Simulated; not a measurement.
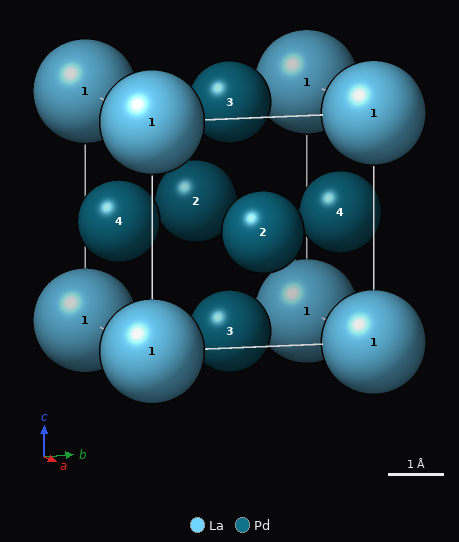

The structure (spheres-only view of the cell of the calculation, seen slightly off an axis; atoms are numbered from 1 in the order of the input).

**Single-point calculation of LaPd3 (part 1 of 2)**

System: LaPd3 (Pm-3m, 4 atoms in the cell).
Method: DFT, PBE, dispersion d3bj, plane waves, PAW, spin-orbit coupling.

The structure was built on a prototype by a generator; it need not be a known phase. Figures and captions count atoms from 1; the log counts them from 0 in places.

Input:
```yaml
crystal:
  lattice:
    - [4.2279988746, 0.0, 0.0]
    - [0.0, 4.2279988746, 0.0]
    - [0.0, 0.0, 4.2279988746]
  atoms:
    - { symbol: La, position: [0.0, 0.0, 0.0] }
    - { symbol: Pd, position: [0.0, 0.5, 0.5] }
    - { symbol: Pd, position: [0.5, 0.5, 0.0] }
    - { symbol: Pd, position: [0.5, 0.0, 0.5] }
basis:
  ecutwfc: 420
  ecutrho_ratio: 4
  xc_grid: 1
kpoints:
  mp_grid: { grid: [6, 6, 6] }
hamiltonian:
  xc: pbe
  dispersion: d3bj
scf:
  occupations: { method: gaussian, width: 0.05 }
  convergence: { dr2_threshold: 1.0e-08 }
output:
  forces: true
  stress: true
  write_density: true
  write_potential: true
  elf: true
  volumetric_format: npy
magnetization:
  noncollinear: true
  spin_orbit: true
```

Hardware: 8 threads of AMD EPYC (Zen 5), 32 GiB of memory available, shared host.

Run as:
```bash
dft run input.yaml --threads 8 --pin off --max-ram 15360MiB --backend cpu --events-out ev --progress --plain --runs-dir out
```

The program's output:
```
Warning: output.stress: scf.convergence.dr2_threshold = 1e-8 eV is looser than the 4e-10 eV advised for a printed stress (1e-10 eV for each atom of the cell: 4). What an SCF threshold leaves in a stress goes as its square root, and in the free energy as the threshold itself, and one threshold admits the most on a small cell: of the crystals measured, under no hybrid functional and no lock of the moments, on runs that ended without the residual-converged pass, on stresses that held no estimate of that error, the worst erred by over 100 MPa in a component at 1e-7 eV an atom and by under 5 at 1e-10. Set scf.convergence.dr2_threshold to 4e-10 eV or tighter. The threshold is an SCF's pass mark: one that does not reach it within its budget of iterations ends unconverged, or closes short of it on a stop that the run arms, and scf.convergence.dr2_threshold's page says what that costs each kind of run
Engine: dft, x86_64-unknown-linux-gnu
Pseudopotentials: kind: paw_fr
Pseudopotential: La, paw_fr, valence charge 11, recommended cutoff 420 eV (normal), La.paw#standard-fr
Pseudopotential: Pd, paw_fr, valence charge 18, recommended cutoff 420 eV (normal), Pd.paw#standard-fr
Functional definition: PBE
  parameter kappa = 0.804
  parameter beta = 0.06672455060314922
  exchange = pbe_x(kappa = kappa, mu = beta*pi^2/3)
  correlation = pbe_c(beta = beta)
non-collinear run that drives no moment, with spin-orbit: no starting moment large enough to seed its density (crystal.atoms[].spin), no starting occupations that ask for one, no magnetisation constraint and no magnetic field, so the semilocal B_xc is pinned to zero
Crystal: 4 atoms, lattice volume = 75.580 Å³
Basis set: ecut = 420 eV, 1419 PW (Γ)
Bands: 78, of which v1, the nominal top of the filled ones, is band 65 counted from 1 (64 counted from 0)
Symmetry: 48 space group operations + 48 with time reversal
Magnetic group: BNS 221.93 (UNI 1595), of the structure as read, at distance tolerance 4.2e-5 Å
k-points: 20 of 216
Projection manifold: j_resolved (fully-relativistic pseudo-atomic orbitals)
Non-local potential: La, projectors of the file, l = 0: 3, l = 1: 4, l = 2: 4, l = 3: 6
Non-local potential: Pd, projectors of the file, l = 0: 2, l = 1: 4, l = 2: 4, l = 3: 2
PAW form: soft (Blöchl's): semilocal exchange-correlation on the pseudo side does not see the compensation charge
PAW one-centre angular grid: La, 590 points (default); XC on 64 Gauss nodes
PAW one-centre angular grid: Pd, 590 points (default); XC on 64 Gauss nodes
Initial density: superposition of atomic densities (chi_scale 0.1, normalization cell, long waves kept (reshape's long-wave potential 0.00 eV rms))
Initial wavefunctions: pseudopotential atomic-orbital guess
Functional: x = pbe(κ = 0.804, μ = 0.2195149727645171), c = pbe(β = 0.06672455060314922)
SCF iter   1: F=—  HF=-27224.230435 eV  |F-HF|=—  |Δ(HF+E_count)|=         —  Δρ=1.12e0  dr2=1.67e3  dr2_m=0.00e0 (ungated)  ethr=3.10e-3  |M|=0.00e0 ∫|m|=0.00e0 μB  |m|>n=0.0e0 m-floor=0.0e0 τ_xc=0.0e0  β_m=0.30  ⟨swp⟩=6.2  Hψ=3515  notcnv=0
preconditioner: auto → Kerker (q_TF=auto, 2.661 Å⁻¹)  [metal: Δε(μ)=0.009 eV  Ē_g=5.061 eV  σ=0.050 eV  W_gap=0.11  n_scr=26 (ndim 8)  ℏωp=26.7 eV  f_vac=0.000  D(μ)=16.34/eV (n_scr^D=304)]
spin=Noncollinear: Kerker preconditioning applied to the charge; magnetization (m_x, m_y, m_z) channels mix plain (no charge-response kernel on spin).
SCF iter   2: F=—  HF=-27211.624145 eV  |F-HF|=—  |Δ(HF+E_count)|=    1.26e1  Δρ=2.79e-1  dr2=6.44e1  dr2_m=0.00e0 (ungated)  ethr=3.10e-3  |M|=0.00e0 ∫|m|=0.00e0 μB  |m|>n=0.0e0 m-floor=0.0e0 τ_xc=0.0e0  β_m=0.27  ⟨swp⟩=8.9  Hψ=4033  notcnv=0  defer=84
preconditioner: auto → Resta (q_TF=auto, 2.661 Å⁻¹)  ε∞=6.4  [insulator: Δε(μ)=0.135 eV  Ē_g=11.753 eV  σ=0.050 eV  W_gap=0.94  n_scr=26 (ndim 8)  ℏωp=27.3 eV  f_vac=0.000  D(μ)=0.55/eV (n_scr^D=0)  ε∞_Penn≈6.4]
spin=Noncollinear: Resta preconditioning applied to the charge; magnetization (m_x, m_y, m_z) channels mix plain (no charge-response kernel on spin).
SCF iter   3: F=—  HF=-27202.104879 eV  |F-HF|=—  |Δ(HF+E_count)|=    9.52e0  Δρ=2.05e-1  dr2=3.64e1  dr2_m=0.00e0 (ungated)  ethr=3.10e-3  |M|=0.00e0 ∫|m|=0.00e0 μB  |m|>n=0.0e0 m-floor=0.0e0 τ_xc=0.0e0  β_m=0.64  ⟨swp⟩=4.0  Hψ=1808  notcnv=0  defer=116
SCF iter   4: F=—  HF=-27188.736225 eV  |F-HF|=—  |Δ(HF+E_count)|=    1.34e1  Δρ=8.43e-2  dr2=7.35e0  dr2_m=0.00e0 (ungated)  ethr=3.10e-3  |M|=0.00e0 ∫|m|=0.00e0 μB  |m|>n=0.0e0 m-floor=0.0e0 τ_xc=0.0e0  β_m=0.70  ⟨swp⟩=4.0  Hψ=2035  notcnv=0  defer=118
SCF iter   5: F=—  HF=-27187.043887 eV  |F-HF|=—  |Δ(HF+E_count)|=    1.69e0  Δρ=5.36e-2  dr2=3.38e0  dr2_m=0.00e0 (ungated)  ethr=3.10e-3  |M|=0.00e0 ∫|m|=0.00e0 μB  |m|>n=0.0e0 m-floor=0.0e0 τ_xc=0.0e0  β_m=0.85  ⟨swp⟩=3.0  Hψ=1285  notcnv=0  defer=118
SCF iter   6: F=—  HF=-27186.122827 eV  |F-HF|=—  |Δ(HF+E_count)|=   9.21e-1  Δρ=3.21e-2  dr2=1.37e0  dr2_m=0.00e0 (ungated)  ethr=3.10e-3  |M|=0.00e0 ∫|m|=0.00e0 μB  |m|>n=0.0e0 m-floor=0.0e0 τ_xc=0.0e0  β_m=0.93  ⟨swp⟩=3.1  Hψ=1353  notcnv=0  defer=118
SCF iter   7: F=—  HF=-27185.922349 eV  |F-HF|=—  |Δ(HF+E_count)|=   2.00e-1  Δρ=2.49e-2  dr2=7.88e-1  dr2_m=0.00e0 (ungated)  ethr=2.11e-3  |M|=0.00e0 ∫|m|=0.00e0 μB  |m|>n=0.0e0 m-floor=0.0e0 τ_xc=0.0e0  β_m=0.81  ⟨swp⟩=2.5  Hψ=845  notcnv=0  defer=118
SCF iter   8: F=—  HF=-27185.726751 eV  |F-HF|=—  |Δ(HF+E_count)|=   1.96e-1  Δρ=1.43e-2  dr2=2.56e-1  dr2_m=0.00e0 (ungated)  ethr=1.21e-3  |M|=0.00e0 ∫|m|=0.00e0 μB  |m|>n=0.0e0 m-floor=0.0e0 τ_xc=0.0e0  β_m=0.86  ⟨swp⟩=3.6  Hψ=1321  notcnv=0  defer=122
SCF iter   9: F=—  HF=-27185.638144 eV  |F-HF|=—  |Δ(HF+E_count)|=   8.86e-2  Δρ=1.82e-3  dr2=3.77e-3  dr2_m=0.00e0 (ungated)  ethr=3.94e-4  |M|=0.00e0 ∫|m|=0.00e0 μB  |m|>n=0.0e0 m-floor=0.0e0 τ_xc=0.0e0  β_m=0.93  ⟨swp⟩=5.5  Hψ=1505  notcnv=0  defer=128
SCF iter  10: F=—  HF=-27185.636854 eV  |F-HF|=—  |Δ(HF+E_count)|=   1.29e-3  Δρ=2.81e-4  dr2=9.59e-5  dr2_m=0.00e0 (ungated)  ethr=5.81e-6  |M|=0.00e0 ∫|m|=0.00e0 μB  |m|>n=0.0e0 m-floor=0.0e0 τ_xc=0.0e0  β_m=0.96  ⟨swp⟩=2.7  Hψ=1469  notcnv=0  defer=140
SCF iter  11: F=—  HF=-27185.636832 eV  |F-HF|=—  |Δ(HF+E_count)|=   2.19e-5  Δρ=9.82e-5  dr2=1.28e-5  dr2_m=0.00e0 (ungated)  ethr=1.48e-7  |M|=0.00e0 ∫|m|=0.00e0 μB  |m|>n=0.0e0 m-floor=0.0e0 τ_xc=0.0e0  β_m=0.98  ⟨swp⟩=2.1  Hψ=1276  notcnv=0  defer=140
SCF iter  12: F=—  HF=-27185.636825 eV  |F-HF|=—  |Δ(HF+E_count)|=   7.29e-6  Δρ=1.33e-5  dr2=2.35e-7  dr2_m=0.00e0 (ungated)  ethr=1.97e-8  |M|=0.00e0 ∫|m|=0.00e0 μB  |m|>n=0.0e0 m-floor=0.0e0 τ_xc=0.0e0  β_m=0.99  ⟨swp⟩=2.0  Hψ=1205  notcnv=0  defer=140
SCF iter  13: F=—  HF=-27185.636825 eV  |F-HF|=—  |Δ(HF+E_count)|=   1.41e-7  Δρ=4.16e-6  dr2=2.47e-8  dr2_m=0.00e0 (ungated)  ethr=3.61e-10  |M|=0.00e0 ∫|m|=0.00e0 μB  |m|>n=0.0e0 m-floor=0.0e0 τ_xc=0.0e0  β_m=0.94  ⟨swp⟩=2.1  Hψ=1285  notcnv=0  defer=140
SCF iter  14: F=-27185.636825 eV  HF=-27185.636825 eV  |F-HF|=1.20e-10  |Δ(HF+E_count)|=   5.13e-9  Δρ=4.89e-7  dr2=1.69e-10  dr2_m=0.00e0 (ungated)  ethr=1.54e-11  |M|=0.00e0 ∫|m|=0.00e0 μB  |m|>n=0.0e0 m-floor=0.0e0 τ_xc=0.0e0  ⟨swp⟩=16.4  Hψ=6166  notcnv=0
SCF 1 converged in 14 iterations: F = -27185.636825 eV  dr2 = 1.69e-10
  greatest PAW one-centre occupation: 0.999 electrons in one spin orbital (limit 2), on the Pd atom at site 3 (counted from 0), in its partial waves of l = 0
```

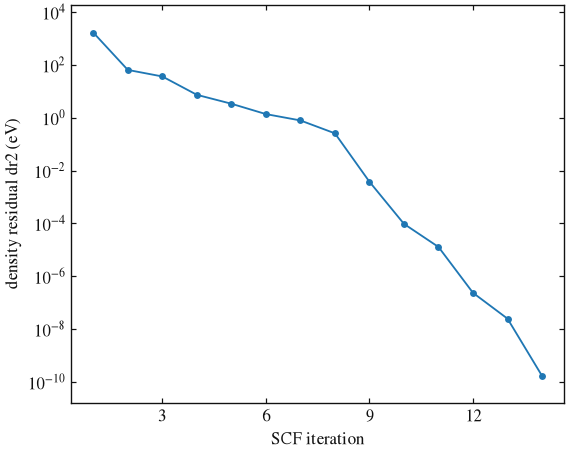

Convergence of the self-consistent field: density residual dr2 against the SCF iteration. The residual falls at every step.

```
SCF converged after 14 iterations
Magnetization: |M| = 0.0000 μB,  M = (+0.0000, +0.0000, +0.0000) μB
Absolute magnetization: 0.0000 μB (∫|m|)
  site 0: m = (+0.0000, +0.0000, +0.0000) μB, |m| = 0.0000 μB  (R = 1.23 Å)
  site 1: m = (+0.0000, +0.0000, +0.0000) μB, |m| = 0.0000 μB  (R = 1.23 Å)
  site 2: m = (+0.0000, +0.0000, +0.0000) μB, |m| = 0.0000 μB  (R = 1.23 Å)
  site 3: m = (+0.0000, +0.0000, +0.0000) μB, |m| = 0.0000 μB  (R = 1.23 Å)
Free energy (F): -27185.636825 eV
Harris-Foulkes:  -27185.636825 eV  (|F-HF|=1.20e-10)
Internal energy: -27185.634130 eV  (E = F + TS)
E sigma→0 (E₀):  -27185.635477 eV
Entropy (-TS):   -0.002695 eV (-0.674 meV/atom)
Fermi energy:    16.810995 eV
--- Per-component energies (eV) ---
  E_band       = -543.299845
  E_kinetic    = 1741.907673
  E_local      = -6721.407761  (includes V_loc(G=0)·N_el)
  E_nonlocal   = 744.337458
  E_hartree    = 2766.449021
  E_xc         = -647.350367
  E_vxc        = -784.956046  (∫ρ·V_xc dr)
  E_paw        = -16679.401178  (= ΣΔE_a)
  E_vpaw       = -1056.081150  (= ΣTr[D̂ρ^β])
  E_aug_tail   = 0.000714  (compensation charges beyond the density's cutoff)
  E_ewald      = -8387.801823
  E_disp       = -2.367866  (pairwise vdW)
  E_smearing   = -0.002695  (= −TS)
  E_closure    = -0.000000  (closes the sum)
  Σ components = -27185.636825   (vs F -27185.636825, Δ=0.00e0)
--- Forces (eV/Å), atoms counted from 1 ---
  atom   1  La     0.00000000     0.00000000     0.00000000
  atom   2  Pd     0.00000000    -0.00000000     0.00000000
  atom   3  Pd     0.00000000    -0.00000000     0.00000000
  atom   4  Pd     0.00000000    -0.00000000     0.00000000
  max |Σ_I F_I| component: 7.26e-29 eV/Å
--- Stress (GPa, compression-positive) ---
       -4.680033      -0.000000       0.000000
       -0.000000      -4.680033       0.000000
        0.000000       0.000000      -4.680033
  P = ⅓ Tr σ = -4.6800 GPa (-46.800 kbar)
--- Band table (eV; the first three rows and the last of 20) ---
  k-point 0: bands = ["-67.0926", "-67.0926", "-67.0754", "-67.0754", "-67.0754", "-67.0754", "-35.9467", "-35.9467", "-35.9467", "-35.9467", "-35.8907", "-35.8907", "-31.5309", "-31.5309", "-31.5309", "-31.5309", "-31.5070", "-31.5070", "-31.4651", "-31.4651", "-31.3627", "-31.3627", "-31.3627", "-31.3627", "-14.8090", "-14.8090", "-0.2822", "-0.2822", "2.1095", "2.1095", "2.1095", "2.1095", "11.4087", "11.4087", "12.1459", "12.1459", "12.1459", "12.1459", "12.6491", "12.6491", "12.7195", "12.7195", "12.7195", "12.7195", "12.9120", "12.9120", "14.3683", "14.3683", "14.3683", "14.3683", "14.6372", "14.6372", "15.6400", "15.6400", "15.6400", "15.6400", "16.0173", "16.0173", "16.3384", "16.3384", "16.5038", "16.5038", "16.5038", "16.5038", "19.4110", "19.4110", "19.4110", "19.4110", "19.4977", "19.4977", "19.7043", "19.7043", "19.7777", "19.7777", "19.7777", "19.7777", "20.0708", "20.0708"]
  k-point 1: bands = ["-67.0916", "-67.0916", "-67.0764", "-67.0764", "-67.0754", "-67.0754", "-35.9467", "-35.9467", "-35.9434", "-35.9434", "-35.8940", "-35.8940", "-31.5299", "-31.5299", "-31.5286", "-31.5286", "-31.5079", "-31.5079", "-31.4597", "-31.4597", "-31.3698", "-31.3698", "-31.3643", "-31.3643", "-14.8015", "-14.8015", "-0.3176", "-0.3176", "2.0109", "2.0109", "2.0962", "2.0962", "11.7485", "11.7485", "12.3423", "12.3423", "12.4002", "12.4002", "12.7805", "12.7805", "12.8816", "12.8816", "12.9075", "12.9075", "13.0789", "13.0789", "14.2894", "14.2894", "14.4621", "14.4621", "14.6897", "14.6897", "15.5195", "15.5195", "15.6189", "15.6189", "15.8689", "15.8689", "15.9835", "15.9835", "16.1017", "16.1017", "16.4632", "16.4632", "18.4426", "18.4426", "19.4601", "19.4601", "19.4708", "19.4708", "19.7027", "19.7027", "19.7345", "19.7345", "19.8437", "19.8437", "19.9930", "19.9930"]
```

The run behind this (4 atoms in its input) took 2.5 s (wall time) on 8 threads of AMD EPYC 9R45 (Zen 5). The machine was shared, and the program was a development build.
